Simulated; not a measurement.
**CH7GaN: molecular dynamics (part 1 of 4)**

- system: CH7GaN, multiplicity 2
- method: UKS PBE0-D4/def2-SVP

It belongs to a series of runs on one base structure; here: dynamics from the highest image of the converged band. Figures and captions count atoms from 1; the log counts them from 0 in places.

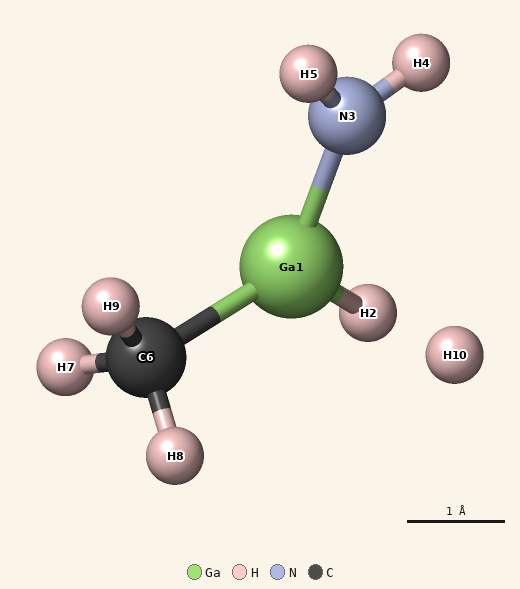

The input geometry (ball-and-stick view, seen at a tilt; atoms are numbered from 1 in the order of the input). Sticks mark near contacts. Bond lengths as drawn: C–Ga 1.96 Å, C–H 1.10 Å, Ga–H 1.59 Å, Ga–N 1.81 Å and H–N 1.01 Å.

**Summary**

| quantity | value |
| --- | --- |
| outcome | finished |
| mean temperature over the second half | 777 K |
| trajectory | 200 steps, 100 fs |
| ensemble | nve |
| temperature in the input | 300.0 K |
| time step | 0.5 fs |
| potential energy (last step) | −54998.7119 eV |
| mean-field energy (last step) | −54998.6070 eV |
| ⟨S²⟩ (last step) | 0.753 |
| largest force (length of the vector) (last step) | 3.923 eV/Å |
| hardware | 4 threads of Intel Xeon (Granite Rapids), 32 GiB of memory available, shared host |
| wall time | 3 min (CPU time 11 min) |
| peak memory | 0.3 GiB |

**Notes**

So short a trajectory is not equilibrated.

**Input**
```yaml
crystal:
  periodic: [false, false, false]
  atoms:
    - { symbol: Ga, position_ang: [-0.041556, -0.030804, -0.026218] }
    - { symbol: H, position_ang: [0.054087, -0.173665, 1.552771] }
    - { symbol: "N", position_ang: [1.550593, -0.001297, -0.896097] }
    - { symbol: H, position_ang: [2.451036, -0.069591, -0.437539] }
    - { symbol: H, position_ang: [1.656112, 0.085819, -1.899941] }
    - { symbol: C, position_ang: [-1.69887, 0.111449, -1.068862] }
    - { symbol: H, position_ang: [-2.323566, -0.782948, -0.918105] }
    - { symbol: H, position_ang: [-2.288907, 0.980001, -0.736649] }
    - { symbol: H, position_ang: [-1.496505, 0.217795, -2.144878] }
    - { symbol: H, position_ang: [0.248374, -0.33676, 3.234818] }
magnetization:
  spin_polarized: true
  initial_magnetization: 1
basis:
  gaussian: { orbitals: def2-SVP }
hamiltonian:
  xc: pbe0
  dispersion: d4
md:
  timestep: 0.5
  n_steps: 200
  ensemble: nve
  temperature: 300.0
  initial_velocities: maxwell_boltzmann
  seed: 3664
```

Run as:
```bash
dft run input.yaml --threads 4 --pin off --max-ram 5120MiB --backend cpu --events-out ev --progress --plain --runs-dir out
```

**The program's output**
```
Engine: dft, x86_64-unknown-linux-gnu
Functional definition: PBE0
  parameter a = 0.25
  parameter kappa = 0.804
  parameter beta = 0.06672455060314922
  exchange = (1 - a)*pbe_x(kappa = kappa, mu = beta*pi^2/3) + a*exact_x
  correlation = pbe_c(beta = beta)
1045 factors; integrals over basis functions are off by at most 5.5e-4 eV
mean field evaluation 1: about -54988.0665 eV, gradient 4.9e1 eV
mean field evaluation 2: about -54968.8677 eV, gradient 7.5e1 eV
mean field evaluation 4: about -54998.1277 eV, gradient 4.8e0 eV
mean field evaluation 8: about -54998.2548 eV, gradient 1.2e-1 eV
mean field evaluation 16: about -54998.2549 eV, gradient 3.5e-5 eV
mean field -54998.25491723 eV, -2021.1485890520 hartree, gradient 3.5e-5 eV, S^2 0.752372; 0 other end points of the search recorded, 0 dependent functions left out
the calculation of the forces begins
reference -54998.25495019 eV, -2021.1485902633 hartree; 26, 25 occupied and 69, 70 virtual orbitals, 1045 factors
md step     0: t =     0.00 fs  T =   300.0 K  F+E_penalty+E_count = -54998.38566972 eV  E_kin = 0.310224 eV  conserved = -54998.07544572 eV  (29 SCF iters)
these checks for a lower state are left out or cut short: starts, cluster_reference, orbital_swaps, neighbouring_geometries, increment
1045 factors; integrals over basis functions are off by at most 5.5e-4 eV
mean field -54998.24985328 eV, -2021.1484029555 hartree, gradient 4.7e-5 eV, S^2 0.752354; 0 other end points of the search recorded, 0 dependent functions left out
the calculation of the forces begins
reference -54998.24988619 eV, -2021.1484041649 hartree; 26, 25 occupied and 69, 70 virtual orbitals, 1045 factors
md step     1: t =     0.50 fs  T =   295.2 K  F+E_penalty+E_count = -54998.38063877 eV  E_kin = 0.305249 eV  conserved = -54998.07539004 eV  (28 SCF iters)
[... from here on the SCF iterations and repeated set-up lines of each step are left out, up to the last step ...]
md step     2: t =     1.00 fs  T =   281.7 K  F+E_penalty+E_count = -54998.36647117 eV  E_kin = 0.291293 eV  conserved = -54998.07517858 eV  (30 SCF iters)
md step     3: t =     1.50 fs  T =   262.7 K  F+E_penalty+E_count = -54998.34655391 eV  E_kin = 0.271683 eV  conserved = -54998.07487082 eV  (28 SCF iters)
md step     4: t =     2.00 fs  T =   242.9 K  F+E_penalty+E_count = -54998.32571242 eV  E_kin = 0.251133 eV  conserved = -54998.07457899 eV  (27 SCF iters)
md step     5: t =     2.50 fs  T =   226.4 K  F+E_penalty+E_count = -54998.30848397 eV  E_kin = 0.234066 eV  conserved = -54998.07441808 eV  (27 SCF iters)
md step     6: t =     3.00 fs  T =   215.6 K  F+E_penalty+E_count = -54998.29736874 eV  E_kin = 0.222925 eV  conserved = -54998.07444423 eV  (28 SCF iters)
md step     7: t =     3.50 fs  T =   210.2 K  F+E_penalty+E_count = -54998.29198323 eV  E_kin = 0.217361 eV  conserved = -54998.07462224 eV  (28 SCF iters)
md step     8: t =     4.00 fs  T =   207.7 K  F+E_penalty+E_count = -54998.28958161 eV  E_kin = 0.214731 eV  conserved = -54998.07485099 eV  (28 SCF iters)
md step     9: t =     4.50 fs  T =   204.6 K  F+E_penalty+E_count = -54998.28658013 eV  E_kin = 0.211557 eV  conserved = -54998.07502333 eV  (28 SCF iters)
md step    10: t =     5.00 fs  T =   198.4 K  F+E_penalty+E_count = -54998.28020198 eV  E_kin = 0.205125 eV  conserved = -54998.07507662 eV  (28 SCF iters)
md step    11: t =     5.50 fs  T =   188.1 K  F+E_penalty+E_count = -54998.26948130 eV  E_kin = 0.194475 eV  conserved = -54998.07500663 eV  (28 SCF iters)
md step    12: t =     6.00 fs  T =   174.6 K  F+E_penalty+E_count = -54998.25538216 eV  E_kin = 0.180531 eV  conserved = -54998.07485165 eV  (28 SCF iters)
md step    13: t =     6.50 fs  T =   160.1 K  F+E_penalty+E_count = -54998.24024099 eV  E_kin = 0.165574 eV  conserved = -54998.07466694 eV  (28 SCF iters)
md step    14: t =     7.00 fs  T =   147.4 K  F+E_penalty+E_count = -54998.22690926 eV  E_kin = 0.152404 eV  conserved = -54998.07450569 eV  (28 SCF iters)
md step    15: t =     7.50 fs  T =   138.8 K  F+E_penalty+E_count = -54998.21790888 eV  E_kin = 0.143501 eV  conserved = -54998.07440751 eV  (28 SCF iters)
md step    16: t =     8.00 fs  T =   135.8 K  F+E_penalty+E_count = -54998.21478386 eV  E_kin = 0.140388 eV  conserved = -54998.07439547 eV  (28 SCF iters)
md step    17: t =     8.50 fs  T =   138.5 K  F+E_penalty+E_count = -54998.21771749 eV  E_kin = 0.143242 eV  conserved = -54998.07447546 eV  (27 SCF iters)
md step    18: t =     9.00 fs  T =   145.8 K  F+E_penalty+E_count = -54998.22543508 eV  E_kin = 0.150799 eV  conserved = -54998.07463572 eV  (29 SCF iters)
md step    19: t =     9.50 fs  T =   155.3 K  F+E_penalty+E_count = -54998.23540132 eV  E_kin = 0.160555 eV  conserved = -54998.07484620 eV  (28 SCF iters)
md step    20: t =    10.00 fs  T =   163.7 K  F+E_penalty+E_count = -54998.24431952 eV  E_kin = 0.169260 eV  conserved = -54998.07505971 eV  (31 SCF iters)
md step    21: t =    10.50 fs  T =   168.0 K  F+E_penalty+E_count = -54998.24890787 eV  E_kin = 0.173694 eV  conserved = -54998.07521348 eV  (29 SCF iters)
md step    22: t =    11.00 fs  T =   166.0 K  F+E_penalty+E_count = -54998.24686405 eV  E_kin = 0.171614 eV  conserved = -54998.07524981 eV  (29 SCF iters)
md step    23: t =    11.50 fs  T =   157.3 K  F+E_penalty+E_count = -54998.23775477 eV  E_kin = 0.162617 eV  conserved = -54998.07513764 eV  (29 SCF iters)
md step    24: t =    12.00 fs  T =   143.7 K  F+E_penalty+E_count = -54998.22345872 eV  E_kin = 0.148560 eV  conserved = -54998.07489826 eV  (29 SCF iters)
md step    25: t =    12.50 fs  T =   128.8 K  F+E_penalty+E_count = -54998.20778201 eV  E_kin = 0.133167 eV  conserved = -54998.07461473 eV  (29 SCF iters)
md step    26: t =    13.00 fs  T =   116.8 K  F+E_penalty+E_count = -54998.19515737 eV  E_kin = 0.120755 eV  conserved = -54998.07440221 eV  (28 SCF iters)
md step    27: t =    13.50 fs  T =   110.8 K  F+E_penalty+E_count = -54998.18888798 eV  E_kin = 0.114539 eV  conserved = -54998.07434861 eV  (28 SCF iters)
md step    28: t =    14.00 fs  T =   111.6 K  F+E_penalty+E_count = -54998.18981858 eV  E_kin = 0.115355 eV  conserved = -54998.07446391 eV  (29 SCF iters)
md step    29: t =    14.50 fs  T =   117.5 K  F+E_penalty+E_count = -54998.19618044 eV  E_kin = 0.121503 eV  conserved = -54998.07467711 eV  (29 SCF iters)
md step    30: t =    15.00 fs  T =   125.5 K  F+E_penalty+E_count = -54998.20465473 eV  E_kin = 0.129772 eV  conserved = -54998.07488258 eV  (29 SCF iters)
md step    31: t =    15.50 fs  T =   132.5 K  F+E_penalty+E_count = -54998.21198024 eV  E_kin = 0.136983 eV  conserved = -54998.07499719 eV  (29 SCF iters)
md step    32: t =    16.00 fs  T =   136.6 K  F+E_penalty+E_count = -54998.21625530 eV  E_kin = 0.141265 eV  conserved = -54998.07499042 eV  (29 SCF iters)
md step    33: t =    16.50 fs  T =   137.9 K  F+E_penalty+E_count = -54998.21745704 eV  E_kin = 0.142576 eV  conserved = -54998.07488060 eV  (29 SCF iters)
md step    34: t =    17.00 fs  T =   137.8 K  F+E_penalty+E_count = -54998.21720043 eV  E_kin = 0.142487 eV  conserved = -54998.07471373 eV  (29 SCF iters)
md step    35: t =    17.50 fs  T =   138.8 K  F+E_penalty+E_count = -54998.21804322 eV  E_kin = 0.143501 eV  conserved = -54998.07454186 eV  (29 SCF iters)
md step    36: t =    18.00 fs  T =   143.4 K  F+E_penalty+E_count = -54998.22266683 eV  E_kin = 0.148257 eV  conserved = -54998.07440963 eV  (29 SCF iters)
md step    37: t =    18.50 fs  T =   153.6 K  F+E_penalty+E_count = -54998.23315533 eV  E_kin = 0.158807 eV  conserved = -54998.07434817 eV  (28 SCF iters)
md step    38: t =    19.00 fs  T =   170.3 K  F+E_penalty+E_count = -54998.25048373 eV  E_kin = 0.176111 eV  conserved = -54998.07437303 eV  (28 SCF iters)
md step    39: t =    19.50 fs  T =   193.2 K  F+E_penalty+E_count = -54998.27426158 eV  E_kin = 0.199779 eV  conserved = -54998.07448283 eV  (29 SCF iters)
md step    40: t =    20.00 fs  T =   220.6 K  F+E_penalty+E_count = -54998.30275847 eV  E_kin = 0.228101 eV  conserved = -54998.07465785 eV  (28 SCF iters)
md step    41: t =    20.50 fs  T =   249.9 K  F+E_penalty+E_count = -54998.33323479 eV  E_kin = 0.258376 eV  conserved = -54998.07485872 eV  (28 SCF iters)
md step    42: t =    21.00 fs  T =   278.1 K  F+E_penalty+E_count = -54998.36258575 eV  E_kin = 0.287557 eV  conserved = -54998.07502892 eV  (30 SCF iters)
md step    43: t =    21.50 fs  T =   302.8 K  F+E_penalty+E_count = -54998.38824501 eV  E_kin = 0.313140 eV  conserved = -54998.07510477 eV  (30 SCF iters)
md step    44: t =    22.00 fs  T =   323.1 K  F+E_penalty+E_count = -54998.40917327 eV  E_kin = 0.334136 eV  conserved = -54998.07503690 eV  (30 SCF iters)
md step    45: t =    22.50 fs  T =   340.2 K  F+E_penalty+E_count = -54998.42659946 eV  E_kin = 0.351781 eV  conserved = -54998.07481812 eV  (30 SCF iters)
md step    46: t =    23.00 fs  T =   357.4 K  F+E_penalty+E_count = -54998.44409816 eV  E_kin = 0.369593 eV  conserved = -54998.07450478 eV  (30 SCF iters)
md step    47: t =    23.50 fs  T =   379.6 K  F+E_penalty+E_count = -54998.46670624 eV  E_kin = 0.392491 eV  conserved = -54998.07421535 eV  (30 SCF iters)
md step    48: t =    24.00 fs  T =   411.0 K  F+E_penalty+E_count = -54998.49913778 eV  E_kin = 0.425034 eV  conserved = -54998.07410349 eV  (29 SCF iters, 3 dispersion substeps)
md step    49: t =    24.50 fs  T =   453.7 K  F+E_penalty+E_count = -54998.54350554 eV  E_kin = 0.469169 eV  conserved = -54998.07433645 eV  (30 SCF iters, 3 dispersion substeps)
md step    50: t =    25.00 fs  T =   504.6 K  F+E_penalty+E_count = -54998.59693516 eV  E_kin = 0.521830 eV  conserved = -54998.07510512 eV  (30 SCF iters, 3 dispersion substeps)
md step    51: t =    25.50 fs  T =   553.3 K  F+E_penalty+E_count = -54998.64882643 eV  E_kin = 0.572178 eV  conserved = -54998.07664892 eV  (30 SCF iters, 3 dispersion substeps)
md step    52: t =    26.00 fs  T =   576.8 K  F+E_penalty+E_count = -54998.67532163 eV  E_kin = 0.596461 eV  conserved = -54998.07886040 eV  (30 SCF iters, 3 dispersion substeps)
md step    53: t =    26.50 fs  T =   555.5 K  F+E_penalty+E_count = -54998.65540691 eV  E_kin = 0.574386 eV  conserved = -54998.08102052 eV  (30 SCF iters, 3 dispersion substeps)
md step    54: t =    27.00 fs  T =   470.4 K  F+E_penalty+E_count = -54998.56682467 eV  E_kin = 0.486443 eV  conserved = -54998.08038154 eV  (30 SCF iters, 3 dispersion substeps)
md step    55: t =    27.50 fs  T =   344.9 K  F+E_penalty+E_count = -54998.43128375 eV  E_kin = 0.356657 eV  conserved = -54998.07462706 eV  (30 SCF iters, 3 dispersion substeps)
md step    56: t =    28.00 fs  T =   262.2 K  F+E_penalty+E_count = -54998.33985208 eV  E_kin = 0.271144 eV  conserved = -54998.06870781 eV  (31 SCF iters, 3 dispersion substeps)
md step    57: t =    28.50 fs  T =   294.4 K  F+E_penalty+E_count = -54998.37566790 eV  E_kin = 0.304454 eV  conserved = -54998.07121400 eV  (31 SCF iters, 3 dispersion substeps)
md step    58: t =    29.00 fs  T =   411.9 K  F+E_penalty+E_count = -54998.50417253 eV  E_kin = 0.425894 eV  conserved = -54998.07827857 eV  (30 SCF iters, 3 dispersion substeps)
md step    59: t =    29.50 fs  T =   522.3 K  F+E_penalty+E_count = -54998.62147575 eV  E_kin = 0.540108 eV  conserved = -54998.08136794 eV  (29 SCF iters, 3 dispersion substeps)
md step    60: t =    30.00 fs  T =   571.4 K  F+E_penalty+E_count = -54998.67108219 eV  E_kin = 0.590908 eV  conserved = -54998.08017389 eV  (30 SCF iters, 3 dispersion substeps)
md step    61: t =    30.50 fs  T =   564.9 K  F+E_penalty+E_count = -54998.66212752 eV  E_kin = 0.584177 eV  conserved = -54998.07795040 eV  (29 SCF iters, 3 dispersion substeps)
md step    62: t =    31.00 fs  T =   524.8 K  F+E_penalty+E_count = -54998.61893054 eV  E_kin = 0.542729 eV  conserved = -54998.07620180 eV  (30 SCF iters, 3 dispersion substeps)
md step    63: t =    31.50 fs  T =   472.9 K  F+E_penalty+E_count = -54998.56430969 eV  E_kin = 0.489009 eV  conserved = -54998.07530060 eV  (31 SCF iters, 3 dispersion substeps)
md step    64: t =    32.00 fs  T =   421.9 K  F+E_penalty+E_count = -54998.51111612 eV  E_kin = 0.436296 eV  conserved = -54998.07481963 eV  (30 SCF iters, 3 dispersion substeps)
md step    65: t =    32.50 fs  T =   379.2 K  F+E_penalty+E_count = -54998.46664645 eV  E_kin = 0.392118 eV  conserved = -54998.07452895 eV  (32 SCF iters, 3 dispersion substeps)
md step    66: t =    33.00 fs  T =   350.1 K  F+E_penalty+E_count = -54998.43628386 eV  E_kin = 0.362070 eV  conserved = -54998.07421420 eV  (31 SCF iters, 3 dispersion substeps)
md step    67: t =    33.50 fs  T =   340.0 K  F+E_penalty+E_count = -54998.42540806 eV  E_kin = 0.351615 eV  conserved = -54998.07379264 eV  (31 SCF iters, 3 dispersion substeps)
md step    68: t =    34.00 fs  T =   355.4 K  F+E_penalty+E_count = -54998.44079692 eV  E_kin = 0.367469 eV  conserved = -54998.07332794 eV  (30 SCF iters, 3 dispersion substeps)
md step    69: t =    34.50 fs  T =   402.9 K  F+E_penalty+E_count = -54998.48971328 eV  E_kin = 0.416681 eV  conserved = -54998.07303237 eV  (30 SCF iters, 3 dispersion substeps)
md step    70: t =    35.00 fs  T =   486.8 K  F+E_penalty+E_count = -54998.57668490 eV  E_kin = 0.503386 eV  conserved = -54998.07329897 eV  (30 SCF iters, 3 dispersion substeps)
md step    71: t =    35.50 fs  T =   602.1 K  F+E_penalty+E_count = -54998.69738518 eV  E_kin = 0.622613 eV  conserved = -54998.07477201 eV  (30 SCF iters, 3 dispersion substeps)
md step    72: t =    36.00 fs  T =   722.7 K  F+E_penalty+E_count = -54998.82543710 eV  E_kin = 0.747345 eV  conserved = -54998.07809235 eV  (30 SCF iters, 3 dispersion substeps)
md step    73: t =    36.50 fs  T =   808.6 K  F+E_penalty+E_count = -54998.91925324 eV  E_kin = 0.836180 eV  conserved = -54998.08307344 eV  (30 SCF iters, 3 dispersion substeps)
md step    74: t =    37.00 fs  T =   805.5 K  F+E_penalty+E_count = -54998.92074342 eV  E_kin = 0.832972 eV  conserved = -54998.08777161 eV  (30 SCF iters, 3 dispersion substeps)
md step    75: t =    37.50 fs  T =   670.9 K  F+E_penalty+E_count = -54998.77788946 eV  E_kin = 0.693773 eV  conserved = -54998.08411603 eV  (29 SCF iters, 3 dispersion substeps)
md step    76: t =    38.00 fs  T =   489.4 K  F+E_penalty+E_count = -54998.57519449 eV  E_kin = 0.506057 eV  conserved = -54998.06913795 eV  (29 SCF iters, 3 dispersion substeps)
md step    77: t =    38.50 fs  T =   453.6 K  F+E_penalty+E_count = -54998.53354056 eV  E_kin = 0.469075 eV  conserved = -54998.06446522 eV  (28 SCF iters, 3 dispersion substeps)
md step    78: t =    39.00 fs  T =   615.6 K  F+E_penalty+E_count = -54998.71543872 eV  E_kin = 0.636572 eV  conserved = -54998.07886657 eV  (29 SCF iters, 3 dispersion substeps)
md step    79: t =    39.50 fs  T =   804.9 K  F+E_penalty+E_count = -54998.92009274 eV  E_kin = 0.832319 eV  conserved = -54998.08777332 eV  (29 SCF iters, 3 dispersion substeps)
md step    80: t =    40.00 fs  T =   878.2 K  F+E_penalty+E_count = -54998.99355352 eV  E_kin = 0.908143 eV  conserved = -54998.08541023 eV  (29 SCF iters, 3 dispersion substeps)
md step    81: t =    40.50 fs  T =   837.6 K  F+E_penalty+E_count = -54998.94623717 eV  E_kin = 0.866147 eV  conserved = -54998.08008996 eV  (30 SCF iters, 3 dispersion substeps)
md step    82: t =    41.00 fs  T =   743.1 K  F+E_penalty+E_count = -54998.84470283 eV  E_kin = 0.768377 eV  conserved = -54998.07632554 eV  (29 SCF iters, 3 dispersion substeps)
md step    83: t =    41.50 fs  T =   635.1 K  F+E_penalty+E_count = -54998.73091856 eV  E_kin = 0.656796 eV  conserved = -54998.07412275 eV  (32 SCF iters, 3 dispersion substeps)
md step    84: t =    42.00 fs  T =   553.2 K  F+E_penalty+E_count = -54998.64526037 eV  E_kin = 0.572044 eV  conserved = -54998.07321614 eV  (33 SCF iters, 3 dispersion substeps)
md step    85: t =    42.50 fs  T =   512.7 K  F+E_penalty+E_count = -54998.60309074 eV  E_kin = 0.530210 eV  conserved = -54998.07288040 eV  (30 SCF iters, 3 dispersion substeps)
md step    86: t =    43.00 fs  T =   519.7 K  F+E_penalty+E_count = -54998.61018637 eV  E_kin = 0.537405 eV  conserved = -54998.07278167 eV  (31 SCF iters, 3 dispersion substeps)
md step    87: t =    43.50 fs  T =   575.6 K  F+E_penalty+E_count = -54998.66816326 eV  E_kin = 0.595223 eV  conserved = -54998.07294042 eV  (31 SCF iters, 3 dispersion substeps)
md step    88: t =    44.00 fs  T =   677.3 K  F+E_penalty+E_count = -54998.77418125 eV  E_kin = 0.700421 eV  conserved = -54998.07376031 eV  (31 SCF iters, 3 dispersion substeps)
md step    89: t =    44.50 fs  T =   810.9 K  F+E_penalty+E_count = -54998.91459064 eV  E_kin = 0.838498 eV  conserved = -54998.07609287 eV  (30 SCF iters, 3 dispersion substeps)
md step    90: t =    45.00 fs  T =   935.5 K  F+E_penalty+E_count = -54999.04781235 eV  E_kin = 0.967357 eV  conserved = -54998.08045541 eV  (30 SCF iters, 3 dispersion substeps)
md step    91: t =    45.50 fs  T =  1002.1 K  F+E_penalty+E_count = -54999.12291719 eV  E_kin = 1.036223 eV  conserved = -54998.08669422 eV  (30 SCF iters, 3 dispersion substeps)
md step    92: t =    46.00 fs  T =   940.0 K  F+E_penalty+E_count = -54999.06148542 eV  E_kin = 0.972026 eV  conserved = -54998.08945950 eV  (28 SCF iters, 3 dispersion substeps)
md step    93: t =    46.50 fs  T =   747.8 K  F+E_penalty+E_count = -54998.85180978 eV  E_kin = 0.773241 eV  conserved = -54998.07856829 eV  (29 SCF iters, 3 dispersion substeps)
md step    94: t =    47.00 fs  T =   595.0 K  F+E_penalty+E_count = -54998.67749921 eV  E_kin = 0.615266 eV  conserved = -54998.06223279 eV  (29 SCF iters, 3 dispersion substeps)
md step    95: t =    47.50 fs  T =   667.9 K  F+E_penalty+E_count = -54998.76076545 eV  E_kin = 0.690686 eV  conserved = -54998.07007958 eV  (30 SCF iters, 3 dispersion substeps)
md step    96: t =    48.00 fs  T =   880.7 K  F+E_penalty+E_count = -54998.99780456 eV  E_kin = 0.910698 eV  conserved = -54998.08710634 eV  (28 SCF iters, 3 dispersion substeps)
md step    97: t =    48.50 fs  T =  1012.1 K  F+E_penalty+E_count = -54999.13621309 eV  E_kin = 1.046545 eV  conserved = -54998.08966773 eV  (28 SCF iters, 3 dispersion substeps)
md step    98: t =    49.00 fs  T =   986.9 K  F+E_penalty+E_count = -54999.10434675 eV  E_kin = 1.020578 eV  conserved = -54998.08376919 eV  (29 SCF iters, 3 dispersion substeps)
```
